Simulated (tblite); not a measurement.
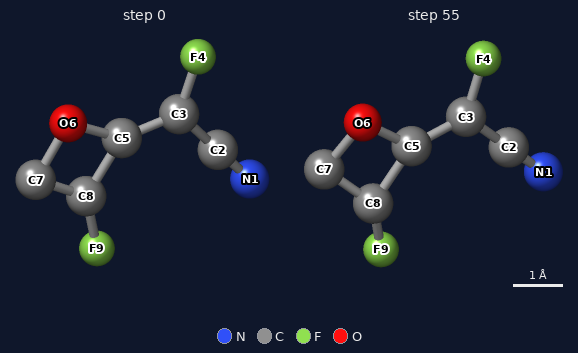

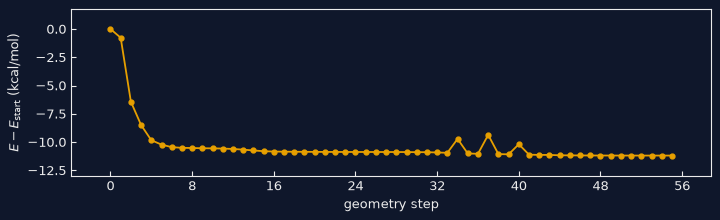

First and last geometry of a relaxation of C₅NOF₂ (multiplicity 2), with the history of the run. A ball-and-stick model, seen at a tilt.

These are results of GFN2-xTB geometry optimisation, gas phase (tblite 0.8.0), not measurements. 

**What do the curves and the structures tell?**

It converged. Over 55 geometry steps the energy falls by 11.2 kcal/mol. C7 moves most after the best rigid fit: 0.26 Å. By element the largest moves are C 0.26 Å, N 0.18 Å, O 0.15 Å, F 0.13 Å. Some distances before and after: C8–F9 1.379 → 1.313 Å, N1–C2 1.173 → 1.145 Å, C2–C3 1.439 → 1.415 Å, C3–C5 1.322 → 1.345 Å. Among the angles between lasting bonds that change: C3–C5–O6 140.5° → 129.6°, C5–C8–C7 91.8° → 83.0°, C5–O6–C7 92.3° → 84.7°.

Cost: the GFN2-xTB geometry optimisation behind this (9 atoms in its input) needed 0.26 s (wall time) on one thread of Arm Neoverse V1, with a peak memory of 0.17 GiB. The host was shared, so the time is rough.
